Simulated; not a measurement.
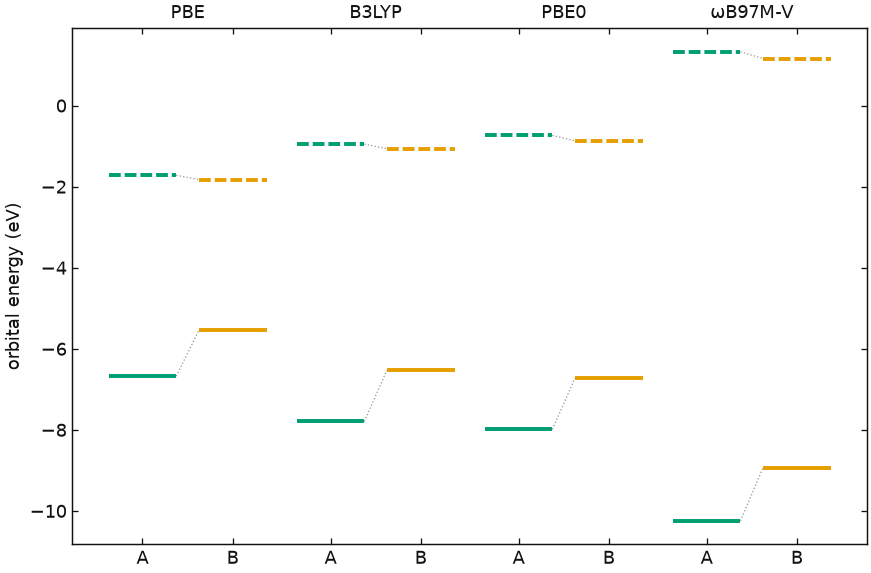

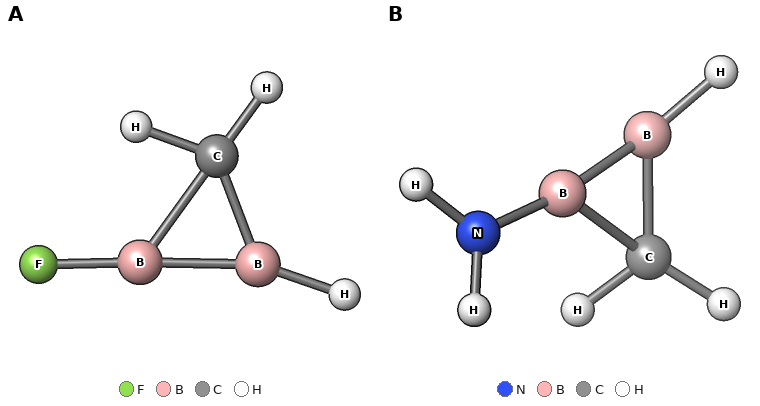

One change: A, CH₃B₂F (SMILES FB1BC1), becomes B, CH₅B₂N (SMILES NB1BC1). F on B is replaced by NH₂. HOMO (solid) and LUMO (dashed) computed in def2-TZVPP at PBE0-D4/def2-TZVP geometries, both minima by their frequencies, gas phase. Empty levels above zero depend strongly on the basis.

### What does the change do to HOMO and LUMO?

PBE: the HOMO rises by 1.13 eV, the LUMO falls by 0.11 eV, and the separation goes from 4.96 to 3.72 eV. B3LYP: the HOMO rises by 1.27 eV, the LUMO falls by 0.11 eV, and the separation goes from 6.84 to 5.46 eV. PBE0: the HOMO rises by 1.27 eV, the LUMO falls by 0.14 eV, and the separation goes from 7.25 to 5.85 eV. ωB97M-V: the HOMO rises by 1.32 eV, the LUMO falls by 0.17 eV, and the separation goes from 11.57 to 10.09 eV.

### Do the functionals agree on the effect?

They agree on the direction for both levels; the HOMO shift lies between 1.13 and 1.32 eV and the LUMO shift between −0.17 and −0.11 eV, while the separations themselves differ by up to 6.6 eV between functionals.
